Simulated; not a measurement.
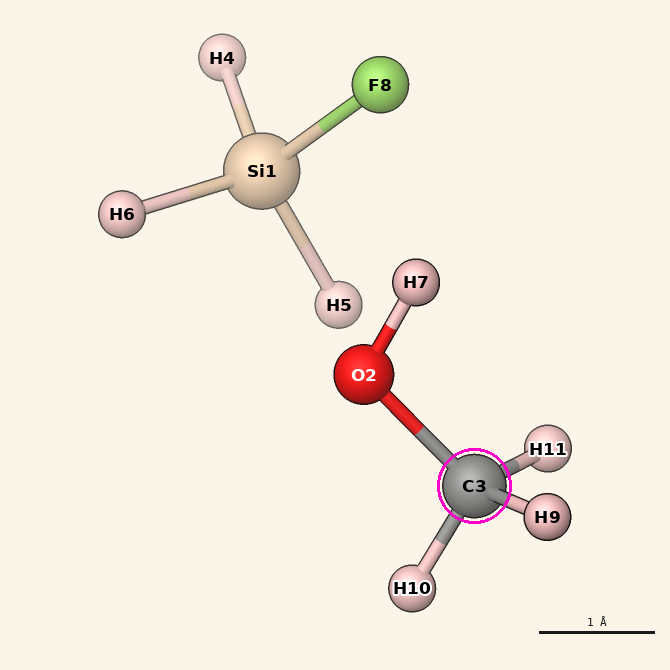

Orthographic view. Atoms fade into the background with distance from the viewer. The geometry was computed by an optimisation with PBE0-D4/def2-TZVP.

Which atoms are bonded to the circled atom?

Answer. The circled atom is C3; it is bonded to O2, H9, H10, H11.

Of C3 and H11, which is nearer the viewer?

Answer. C3; the bond to H11 points away from the viewer, so it looks shorter than its 1.10 Å.

Which two atoms are farthest apart in space?

Answer. H4 and H9, 6.17 Å.

Cost: the PBE0-D4/def2-TZVP run behind this (11 atoms in its input) took 46 s of wall time on 4 threads (processor not recorded). The program was a development build.
